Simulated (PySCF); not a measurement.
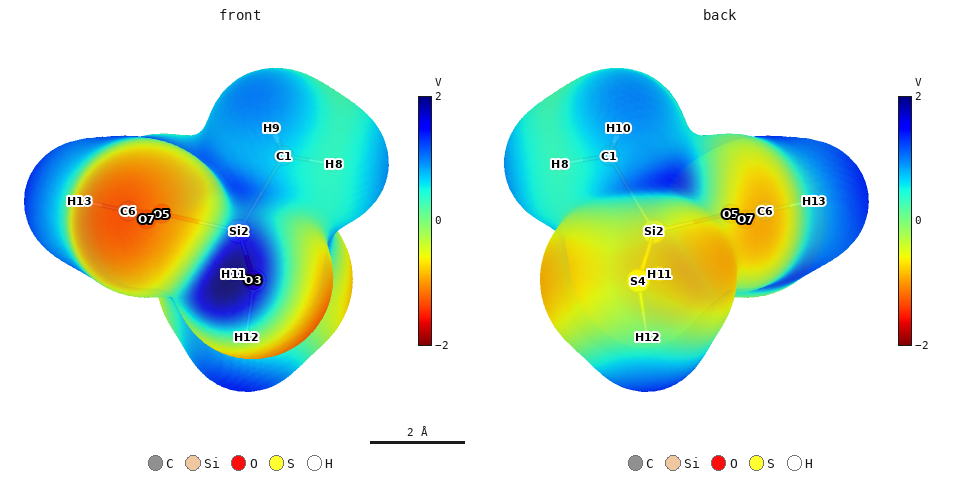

C₂H₆O₃SSi. The electrostatic potential painted on the density surface at 0.002 e/bohr³, seen from the front and from behind; the colour scale runs from red (negative) to blue (positive).

Geometry: GFN2-xTB.

All numbers below come from PySCF 2.14.0, PBE0/pcSseg-1, SCF density, gas phase, non-relativistic.

```xyz
13

C    -1.6154   -0.5883    0.7386
Si   -0.3345    0.3825   -0.2554
O     0.4134    1.5874    0.5242
S    -1.1918    1.2495   -2.0082
O     0.8215   -0.7228   -0.8095
C     1.9394   -0.9813   -0.1860
O     2.2799   -0.5100    0.8617
H    -2.3537    0.0800    1.1702
H    -1.1491   -1.1421    1.5495
H    -2.1443   -1.2995    0.1110
H     1.1451    1.3634    1.1064
H    -0.3668    2.2830   -2.0661
H     2.5518   -1.7012   -0.7543
```

Which sites attract a positive test charge, and which a negative one?

Answer. A positive charge is drawn to the negative regions and a negative charge to the positive ones. The most negative region (about −1.3 V) lies over O7, the most positive (about +1.9 V) over H11. O7 is a likely acceptor of a hydrogen bond.

How polar is the molecule by this calculation?

Answer. Its dipole moment is 1.10 D.

Cost: the PBE0/pcSseg-1 NMR shielding run behind this (13 atoms in its input) needed 81 s of wall time on one thread of Intel Xeon at 2.5 GHz, with a peak memory of 0.74 GiB. The host was shared, so the time is rough.
